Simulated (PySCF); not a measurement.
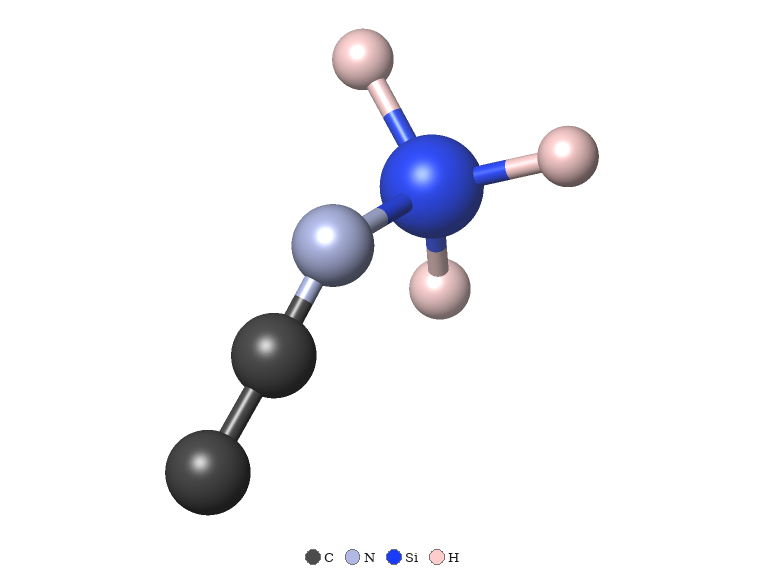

Every bond is drawn as one stick, whatever its order.

The geometry was computed by an optimisation with PBE0-D4/def2-TZVP. No frequency run is at hand to confirm it as a minimum.

Q: Which formula does it have?

A: C₂H₃NSi, 7 atoms: 2 carbon, 3 hydrogen, 1 nitrogen and 1 silicon.

Q: Count the bonded pairs by element.

A: 3 Si–H, 1 C–C, 1 C–N, 1 N–Si. Sticks follow a distance rule.

Time and hardware: the PBE0-D4/def2-TZVP run behind this (7 atoms in its input) needed 52 s of wall time on 2 threads of AMD EPYC 7B13. The host was shared, so the time is rough.
